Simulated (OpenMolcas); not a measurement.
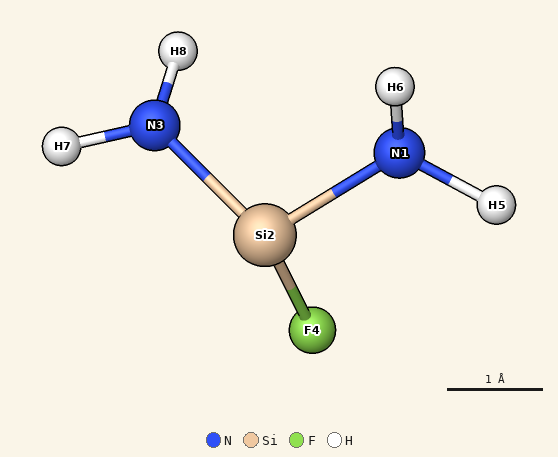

**Figure 1.** The structure as given in the input (ball-and-stick view, seen at a tilt; atoms are numbered from 1 in the order of the input). Bond lengths as drawn: F–Si 1.61 Å, H–N 1.01 to 1.16 Å and N–Si 1.70 to 1.71 Å.

Single-point calculation of SiN2H4F (part 1 of 4)

The run: single-point calculation of SiN2H4F, multiplicity 2, SMILES N[Si](N)F. Method and program: HF/def2-SVPD, UHF (OpenMolcas 26.06).

A bond length was changed on purpose from its optimised value.

Log
```
--- Start Module: gateway ---

                                              &GATEWAY

                       available to each process: 1.9 GB of memory, 1 thread

 Basis Set     1 Label: N.DEF2-SVPD
 Basis set is read from library:.
 basistype.tbl is not found

 Basis Set     2 Label: SI.DEF2-SVPD
 Basis set is read from library:.
 basistype.tbl is not found

 Basis Set     3 Label: N.DEF2-SVPD
 Basis set is read from library:.
 basistype.tbl is not found

 Basis Set     4 Label: F.DEF2-SVPD
 Basis set is read from library:.
 basistype.tbl is not found

 Basis Set     5 Label: H.DEF2-SVPD
 Basis set is read from library:.
 basistype.tbl is not found

++    Symmetry information:
      ---------------------

                    Character Table for C1

                             E
                    a        1  x, y, xy, Rz, z, xz, Ry, yz, Rx, I
--

++    Basis set information:
      ----------------------

      Basis set label: N.DEF2-SVPD.........

      Electronic valence basis set:
      ------------------
      Associated Effective Charge   7.000000 au
      Associated Actual Charge      7.000000 au
      Nuclear Model: Point charge

      Shell  nPrim  nBasis  Cartesian Spherical Contaminant
         s       8       4        X
         p       4       2        X
         d       2       2                 X

      Basis set label: SI.DEF2-SVPD.........

      Electronic valence basis set:
      ------------------
      Associated Effective Charge  14.000000 au
      Associated Actual Charge     14.000000 au
      Nuclear Model: Point charge

      Shell  nPrim  nBasis  Cartesian Spherical Contaminant
         s      11       5        X
         p       7       3        X
         d       2       2                 X

      Basis set label: N.DEF2-SVPD.........

      Electronic valence basis set:
      ------------------
      Associated Effective Charge   7.000000 au
      Associated Actual Charge      7.000000 au
      Nuclear Model: Point charge

      Shell  nPrim  nBasis  Cartesian Spherical Contaminant
         s       8       4        X
         p       4       2        X
         d       2       2                 X

      Basis set label: F.DEF2-SVPD.........

      Electronic valence basis set:
      ------------------
      Associated Effective Charge   9.000000 au
      Associated Actual Charge      9.000000 au
      Nuclear Model: Point charge

      Shell  nPrim  nBasis  Cartesian Spherical Contaminant
         s       8       4        X
         p       5       3        X
         d       2       2                 X

      Basis set label: H.DEF2-SVPD.........

      Electronic valence basis set:
      ------------------
      Associated Effective Charge   1.000000 au
      Associated Actual Charge      1.000000 au
      Nuclear Model: Point charge

      Shell  nPrim  nBasis  Cartesian Spherical Contaminant
         s       4       2        X
         p       2       2        X
--

++    Molecular structure info:
      -------------------------

                    ************************************************
                    **** Cartesian Coordinates / bohr, angstrom ****
                    ************************************************

     Center  Label                x              y              z                     x              y              z
        1      N1              -1.393418       1.859264      -0.451854             -0.737365       0.983880      -0.239111
        2      SI2              1.123886      -0.129106      -0.870240              0.594735      -0.068320      -0.460511
        3      N3               1.621073      -1.589108       1.949232              0.857835      -0.840920       1.031489
        4      F4               0.232125      -1.925291      -3.161911              0.122835      -1.018820      -1.673211
        5      H5              -2.516548       2.549052      -2.201531             -1.331700       1.348900      -1.165000
        6      H6              -1.296853       3.207016       0.890040             -0.686265       1.697080       0.470989
        7      H7               3.261922      -2.461217       2.345696              1.726135      -1.302420       1.241289
        8      H8               0.167496      -2.248623       2.993305              0.088635      -1.189920       1.583989

                    ***************************************
                    *    InterNuclear Distances / bohr    *
                    ***************************************

               1 N1            2 SI2           3 N3            4 F4            5 H5            6 H6
    1 N1       0.000000
    2 SI2      3.235040        0.000000
    3 N3       5.171426        3.213755        0.000000
    4 F4       4.930481        3.045205        5.307162        0.000000
    5 H5       2.190570        4.711436        7.174476        5.338283        0.000000
    6 H6       1.904322        4.481995        5.713055        6.715404        3.387977        0.000000
    7 H7       6.940104        4.511340        1.900038        6.308774        8.897797        7.418237
    8 H8       5.583933        4.509325        1.907337        6.164041        7.563604        6.027607

               7 H7            8 H8
    7 H7       0.000000
    8 H8       3.168607        0.000000

                    *******************************************
                    *    InterNuclear Distances / angstrom    *
                    *******************************************

               1 N1            2 SI2           3 N3            4 F4            5 H5            6 H6
    1 N1       0.000000
    2 SI2      1.711909        0.000000
    3 N3       2.736601        1.700646        0.000000
    4 F4       2.609098        1.611453        2.808429        0.000000
    5 H5       1.159200        2.493185        3.796569        2.824898        0.000000
    6 H6       1.007724        2.371769        3.023218        3.553639        1.792840        0.000000
    7 H7       3.672545        2.387298        1.005457        3.338459        4.708511        3.925562
    8 H8       2.954890        2.386232        1.009320        3.261870        4.002487        3.189672

               7 H7            8 H8
    7 H7       0.000000
    8 H8       1.676755        0.000000

                    **************************************
                    *    Valence Bond Angles / degree    *
                    **************************************
                          Atom centers                 Phi
                      5 H5       1 N1       6 H6       111.47
                      7 H7       3 N3       8 H8       112.66
--

            Nuclear Potential Energy            174.34794012 au

--- Stop Module: gateway /rc=_RC_ALL_IS_WELL_ ---

--- Start Module: seward ---

                                              &SEWARD

                       available to each process: 1.9 GB of memory, 1 thread

               SEWARD will generate:
                  Multipole Moment integrals up to order  2
                  Kinetic Energy integrals
                  Nuclear Attraction integrals (point charge)
                  One-Electron Hamiltonian integrals
                  Velocity integrals
                  Orbital angular momentum around (  0.4892  -0.4474  -0.7517 )
                  Velocity quadrupole around (  0.4892  -0.4474  -0.7517 )
                  RI decomposed two-electron repulsion integrals stored Cholesky style
                   - acCD auxiliary basis
                   - CD Threshold:   1.00E-04

                   Integrals are discarded if absolute value <: 1.00E-14
                   Integral cutoff threshold is set to       <: 1.00E-16

            Nuclear Potential Energy            174.34794012 au

      Basis set specifications :
      Symmetry species         a
      Basis functions          119

--- Stop Module: seward /rc=_RC_ALL_IS_WELL_ ---
--- Module seward spent 1 second ---

--- Start Module: scf ---

                                                &SCF

                       available to each process: 1.9 GB of memory, 1 thread

++    Input section:
      --------------

      Header of the integral files:

      Cartesian coordinates in angstrom:
      -----------------------------------------------------
      No.  Label        X            Y            Z
      -----------------------------------------------------
       1   N1        -0.73736500   0.98388000  -0.23911100
       2   SI2        0.59473500  -0.06832000  -0.46051100
       3   N3         0.85783500  -0.84092000   1.03148900
       4   F4         0.12283500  -1.01882000  -1.67321100
       5   H5        -1.33170000   1.34890000  -1.16500000
       6   H6        -0.68626500   1.69708000   0.47098900
       7   H7         1.72613500  -1.30242000   1.24128900
       8   H8         0.08863500  -1.18992000   1.58398900
      -----------------------------------------------------
      Nuclear repulsion energy =  174.34794012
--

++    Orbital specifications:
      -----------------------

      Symmetry species               1
                                     a
      Frozen orbitals                0
      Occupied orbitals alpha       21
      Occupied orbitals beta        20
      Secondary orbitals alpha      98
      Secondary orbitals beta       99
      Deleted orbitals               0
      Total number of orbitals     119
      Number of basis functions    119
--

      Molecular charge                           0.000

++    Optimization specifications:
      ----------------------------

      SCF Algorithm: LK-RI/DF USCF
      LK screening threshold:                     4.50E-02
      Local-Exchange (LK) algorithm.
       - the density matrix is decomposed
      The actual AO density is used
      Number of density matrices in core                 5
      Maximum number of NDDO SCF iterations            400
      Maximum number of HF SCF iterations              400
      Threshold for SCF energy change             1.00E-09
      Threshold for density matrix                1.00E-04
      Threshold for Fock matrix                   1.50E-04
      Threshold for linear dependence             1.00E-09
      Threshold at which DIIS is turned on        1.50E-01
      Maximum depth in the DIIS procedure                5
      Maximum depth in the BFGS Hessian update          30
      Threshold at which QNR/C2DIIS is turned on  7.50E-02
      Threshold for Norm(delta) (QNR/C2DIIS)      1.00E-03
      All orbitals punched on: UHFORB
--

      Input vectors read from INPORB
      Orbital file label: *Guess orbitals
      Start orbitals are scrambled in order to introduce symmetry breaking

++ Convergence information
                               UHF SCF        iterations: Energy and convergence statistics

Iter     Tot. SCF        One-elec.       Two-elec.     Energy      Max Dij or  Max Fij      DNorm      TNorm      AccCon     Time
         Energy          Energy          Energy        Change      Delta Norm                                                in Sec.
   1  -498.877274963 -1039.468436792   366.243221708   0.00E+00    3.81E-01*   1.56E-01*    8.19E+00   1.88E+02   None         0.
   2  -473.200718626  -951.388547986   303.839889240   2.57E+01*   1.45E-01*   4.54E-01*    7.67E+02   1.73E+02   EDIIS        0.
   3  -499.355640744 -1036.300718549   362.597137684  -2.62E+01*   8.79E-02*   5.43E-02*    8.60E+00   1.87E+02   c2DIIS       0.
   4  -499.414864054 -1039.554166615   365.791362440  -5.92E-02*   2.60E-02*   2.56E-02*    8.56E+00   1.88E+02   c2DIIS       0.
   5  -499.431646649 -1038.331540920   364.551954151  -1.68E-02*   6.08E-02*   4.22E-03*    8.61E+00   1.87E+02   QNRc2DIIS    0.
   6  -499.432785031 -1038.421696421   364.640971269  -1.14E-03*   5.15E-02*   2.06E-03*    8.63E+00   1.88E+02   QNRc2DIIS    0.
   7  -499.433053848 -1038.320837389   364.539843420  -2.69E-04*   7.33E-03*   1.63E-03*    8.65E+00   1.87E+02   QNRc2DIIS    0.
   8  -499.433080629 -1038.345891268   364.564870518  -2.68E-05*   5.53E-03*   2.12E-04*    8.65E+00   1.87E+02   QNRc2DIIS    0.
   9  -499.433085101 -1038.346515054   364.565489831  -4.47E-06*   1.02E-03*   7.45E-05     8.64E+00   1.87E+02   QNRc2DIIS    0.
  10  -499.433085358 -1038.344565071   364.563539593  -2.57E-07*   1.02E-03*   4.26E-05     8.64E+00   1.87E+02   QNRc2DIIS    0.
  11  -499.433085508 -1038.344187504   364.563161875  -1.50E-07*   3.48E-04    1.58E-05     8.64E+00   1.87E+02   QNRc2DIIS    0.
  12  -499.433085526 -1038.344287658   364.563262011  -1.83E-08*   1.20E-04    5.92E-06     8.64E+00   1.87E+02   QNRc2DIIS    0.
  13  -499.433085528 -1038.344233519   364.563207871  -1.98E-09*   6.22E-05    4.25E-06     8.64E+00   1.87E+02   QNRc2DIIS    0.
  14  -499.433085528 -1038.344306484   364.563280835  -4.72E-10    1.78E-05    1.51E-06     8.64E+00   1.87E+02   QNRc2DIIS    0.

       Convergence after  14 Iterations
--

 *****************************************************************************************************************************
 *                                             SCF/KS-DFT Program, Final results                                             *
 *                                                       Final Results                                                       *
 *****************************************************************************************************************************

::    Total SCF energy                               -499.4330855284
      One-electron energy                           -1038.3443064843
      Two-electron energy                             364.5632808353
      Nuclear repulsion energy                        174.3479401207
      Kinetic energy (interpolated)                   498.2672510133
      Virial theorem                                    1.0023397775
      Total spin, S(S+1)                                0.7534208656
      Total spin, S                                     0.5017089725
      Max non-diagonal density matrix element           0.0000052777
      Max non-diagonal Fock matrix element              0.0000006554

      All orbitals with orbital energies smaller than  E(LUMO)+0.5 are printed

++    Molecular orbitals:
      -------------------

      Title: UHF orbitals (alpha)

      Molecular orbitals for symmetry species 1: a

      Basis set list:
        1 N1     1s                 25 SI2    1s                 49 N3     2px                73 F4     2py                97 H6     1s
        2 N1     1s                 26 SI2    2px                50 N3     2px                74 F4     2py                98 H6     2px
        3 N1     1s                 27 SI2    2px                51 N3     2py                75 F4     2pz                99 H6     2px
        4 N1     1s                 28 SI2    2px                52 N3     2py                76 F4     2pz               100 H6     2py
        5 N1     2px                29 SI2    2py                53 N3     2pz                77 F4     2pz               101 H6     2py
        6 N1     2px                30 SI2    2py                54 N3     2pz                78 F4     3d2-              102 H6     2pz
        7 N1     2py                31 SI2    2py                55 N3     3d2-               79 F4     3d2-              103 H6     2pz
        8 N1     2py                32 SI2    2pz                56 N3     3d2-               80 F4     3d1-              104 H7     1s
        9 N1     2pz                33 SI2    2pz                57 N3     3d1-               81 F4     3d1-              105 H7     1s
       10 N1     2pz                34 SI2    2pz                58 N3     3d1-               82 F4     3d0               106 H7     2px
       11 N1     3d2-               35 SI2    3d2-               59 N3     3d0                83 F4     3d0               107 H7     2px
       12 N1     3d2-               36 SI2    3d2-               60 N3     3d0                84 F4     3d1+              108 H7     2py
       13 N1     3d1-               37 SI2    3d1-               61 N3     3d1+               85 F4     3d1+              109 H7     2py
       14 N1     3d1-               38 SI2    3d1-               62 N3     3d1+               86 F4     3d2+              110 H7     2pz
       15 N1     3d0                39 SI2    3d0                63 N3     3d2+               87 F4     3d2+              111 H7     2pz
       16 N1     3d0                40 SI2    3d0                64 N3     3d2+               88 H5     1s                112 H8     1s
       17 N1     3d1+               41 SI2    3d1+               65 F4     1s                 89 H5     1s                113 H8     1s
       18 N1     3d1+               42 SI2    3d1+               66 F4     1s                 90 H5     2px               114 H8     2px
       19 N1     3d2+               43 SI2    3d2+               67 F4     1s                 91 H5     2px               115 H8     2px
       20 N1     3d2+               44 SI2    3d2+               68 F4     1s                 92 H5     2py               116 H8     2py
       21 SI2    1s                 45 N3     1s                 69 F4     2px                93 H5     2py               117 H8     2py
       22 SI2    1s                 46 N3     1s                 70 F4     2px                94 H5     2pz               118 H8     2pz
       23 SI2    1s                 47 N3     1s                 71 F4     2px                95 H5     2pz               119 H8     2pz
       24 SI2    1s                 48 N3     1s                 72 F4     2py                96 H6     1s

  Index Energy  Occupation Coefficients ...

    1  -68.8191    1.0000         21 SI2    1s     ( 0.995),

    2  -26.2697    1.0000         65 F4     1s     ( 0.990),

    3  -15.5651    1.0000          1 N1     1s     ( 0.990),

    4  -15.5511    1.0000         45 N3     1s     (-0.990),

    5   -6.1770    1.0000         22 SI2    1s     ( 1.027),

    6   -4.2918    1.0000         26 SI2    2px    ( 0.861),

    7   -4.2861    1.0000         29 SI2    2py    ( 0.470),    32 SI2    2pz    ( 0.861),

    8   -4.2847    1.0000         26 SI2    2px    ( 0.473),    29 SI2    2py    (-0.782),

    9   -1.5489    1.0000         65 F4     1s     ( 0.304),    66 F4     1s     ( 0.600),    67 F4     1s     ( 0.440),

   10   -1.1455    1.0000          2 N1     1s     ( 0.248),    45 N3     1s     ( 0.229),    46 N3     1s     ( 0.450),

   11   -1.1091    1.0000          1 N1     1s     (-0.233),     2 N1     1s     (-0.464),     3 N1     1s     (-0.244),    46 N3     1s     ( 0.262),

   12   -0.7566    1.0000         22 SI2    1s     (-0.269),    23 SI2    1s     (-0.441),    24 SI2    1s     ( 0.257),    72 F4     2py    ( 0.272),
                                  75 F4     2pz    ( 0.328),    76 F4     2pz    (-0.225),

   13   -0.6809    1.0000         49 N3     2px    ( 0.353),    69 F4     2px    ( 0.307),    70 F4     2px    (-0.210),   104 H7     1s     (-0.262),
                                 112 H8     1s     ( 0.263),

   14   -0.6711    1.0000          9 N1     2pz    (-0.210),    72 F4     2py    ( 0.370),    73 F4     2py    (-0.250),

   15   -0.6605    1.0000         49 N3     2px    ( 0.205),    69 F4     2px    (-0.407),    70 F4     2px    ( 0.278),   112 H8     1s     ( 0.253),

   16   -0.6484    1.0000         75 F4     2pz    ( 0.507),    76 F4     2pz    (-0.346),
```

The OpenMolcas run behind this (8 atoms in its input) took 11 s (wall time) on one thread of AMD EPYC 7R43 (Zen 3). The command was `pymolcas step1.input > step1.log`. The host was shared, so the time is rough.
